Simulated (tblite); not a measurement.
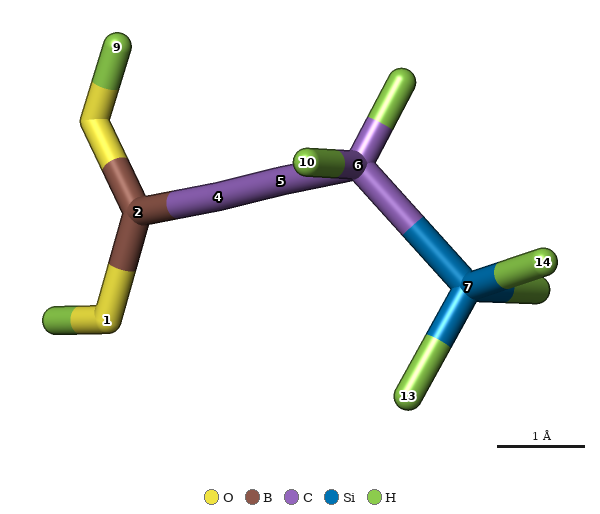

*The structure (stick view, seen at a tilt; atoms are numbered from 1 in the order of the input).*

Bond lengths as drawn: B–C 1.53 Å, B–O 1.35 to 1.37 Å, C–C 1.21 to 1.44 Å, C–H 1.09 Å, C–Si 1.91 Å, H–O 0.95 to 0.96 Å and H–Si 1.46 to 1.47 Å.

**Frequency calculation of C3H7BO2Si**

C3H7BO2Si, SMILES OB(O)C#CC[SiH3], computed with GFN2-xTB harmonic vibrations, gas phase (tblite 0.8.0).

It belongs to a series of runs on one base structure; here: H on C replaced by B(OH)2.

Log:
```
mode    cm-1     km/mol
  1      -9.1      0.97
  2      62.8      1.12
  3      89.8      0.46
  4     119.0      0.60
  5     150.6      1.50
  6     304.5      1.21
  7     337.2     10.84
  8     382.3     12.53
  9     445.4      6.77
 10     495.6     26.16
 11     526.7     17.57
 12     532.0     33.81
 13     554.8     48.41
 14     625.4    312.62
 15     649.2     62.56
 16     728.6      1.88
 17     754.7      0.90
 18     779.3    185.26
 19     784.6    354.88
 20     787.9    378.16
 21     944.4    144.63
 22     952.2    145.79
 23    1064.3    202.53
 24    1103.8      7.22
 25    1191.7    156.66
 26    1237.8    401.07
 27    1315.6    317.25
 28    1431.4      3.13
 29    2237.6    365.28
 30    2279.0    279.68
 31    2291.6    276.77
 32    2327.6    268.90
 33    2945.4     35.81
 34    2960.4     36.03
 35    3621.9     17.48
 36    3668.7     10.32
```

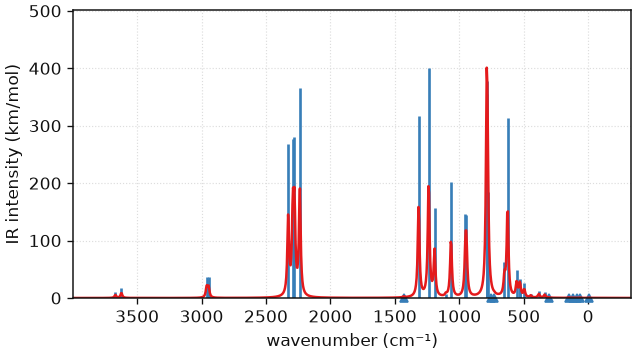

*Harmonic infrared spectrum, unscaled: sticks (degenerate modes added up, dark ones marked on the axis) with a Lorentzian envelope of 16 cm⁻¹ full width, scaled to the tallest stick; imaginary modes are drawn at negative wavenumbers.*

36 modes from 9i to 3669 cm⁻¹, 1 imaginary beyond 8i (9i cm⁻¹): not a clean minimum; so soft a mode can be a shallow saddle, an incomplete relaxation or noise of the force constants. The strongest line is at 1238 cm⁻¹ (401 km/mol).

The run was set up as follows.

Input file:
```
{"job": {"kind": "ir", "xc": "GFN2-xTB", "basis": "xTB"}, "charge": 0, "multiplicity": 1}
O      2.727675     1.714030     0.023466
B      2.452074     0.430730     0.344645
O      3.499057    -0.440798     0.479289
C      0.997931     0.004239     0.540320
C     -0.137034    -0.367102     0.708532
C     -1.504298    -0.781956     0.886583
Si    -2.675431     0.173546    -0.286939
H      3.664421     1.884057    -0.079318
H      3.267701    -1.337833     0.710279
H     -1.792523    -0.603674     1.925320
H     -1.579451    -1.857449     0.706692
H     -2.279916    -0.078880    -1.672122
H     -2.610872     1.599837     0.023291
H     -4.030010    -0.339221    -0.052179
```

The first line tells a small driver script what to run in tblite; the rest is the geometry in Å.

Launch command:
```bash
OMP_NUM_THREADS=1 python <driver script> task.json out
```

Results in brief:

| quantity | value |
| --- | --- |
| outcome | converged |
| total energy | −574.3692 eV |
| zero-point energy | 58.1600 kcal/mol |
| hardware | 1 CPU thread, shared host |
| wall time | 1.8 s |
| peak memory | 0.18 GiB |

Hardware used: one thread of Intel Xeon at 2.5 GHz. The machine was shared with other jobs.
